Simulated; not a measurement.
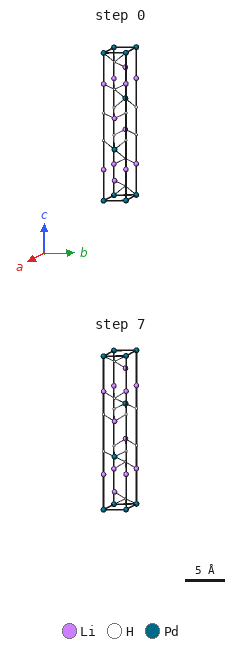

The structure of a crystal of Li2H2Pd (built on the NaSn2As2 type) (coarse preliminary run) before (top) and after (bottom) a relaxation, at one scale.

Style: ball-and-stick. Shown: the conventional cell (3 times the calculation's cell), slightly off an axis. Lengths and directions refer to the drawn axes.

Case: NaSn2As2 type (R-3m, No. 166).

Method: DFT PBE, scalar-relativistic, plane waves, PAW.

Input file:
```yaml
crystal:
  lattice:
    - [1.4712702587, 0.8494382799, 6.7530480592]
    - [-1.4712702587, 0.8494382799, 6.7530480592]
    - [0.0, -1.6988765598, 6.7530480592]
  atoms:
    - { symbol: Li, position: [0.2103, 0.2103, 0.2103] }
    - { symbol: Li, position: [0.7897, 0.7897, 0.7897] }
    - { symbol: H, position: [0.4074, 0.4074, 0.4074] }
    - { symbol: H, position: [0.5926, 0.5926, 0.5926] }
    - { symbol: Pd, position: [0.0, 0.0, 0.0] }
basis:
  ecutwfc: 420
kpoints:
  mp_grid: { grid: [6, 6, 6] }
hamiltonian:
  xc: pbe
scf:
  occupations: { method: gaussian, width: 0.1 }
  lower_state_search: "off"
output:
  forces: true
  stress: true
  eigenvalues: true
relax:
  adjacent_minimum: "off"
  f_tol: 0.04
  max_steps: 70
  cell: { stress_tol: 0.4 }
```

Launched with:
```bash
dft run input.yaml --threads 1 --pin off --max-ram 2560MiB --backend cpu --events-out ev --progress --plain --runs-dir out
```

Q: Summarise the run.

A: After 6 accepted moves (7 points after the start) the energy has fallen by 1.083 eV per cell of the calculation. Largest force component: 1.6 eV/Å at the start, 0.011 eV/Å at the end. Pressure: −4.54 GPa at the start and −0.10 GPa at the end. The SCF was repeated once at an unchanged geometry on a basis and grid sized afresh for the cell, which shifted the energy by 1.8 meV per cell of the calculation at most. The largest moves relative to the cell, 0.58 Å, are those of H3 and H4. H3 goes along −c. By element the largest moves are H 0.58 Å, Li 0.41 Å. Pd stays in place. The volume changes by +5.7 %, with a = b 2.943 → 2.968 Å (+0.8 %), c 20.259 → 21.063 Å (+4.0 %). Near-neighbour distances that change, for instance: Li1–Li2 2.452 → 3.157 Å, H3–Pd5 2.267 → 1.973 Å, Li1–H4 1.967 → 2.095 Å. The space group stays R-3m (No. 166). The run took 17 s on 1 thread of Arm Neoverse V1 (shared host), peak memory 0.33 GiB.
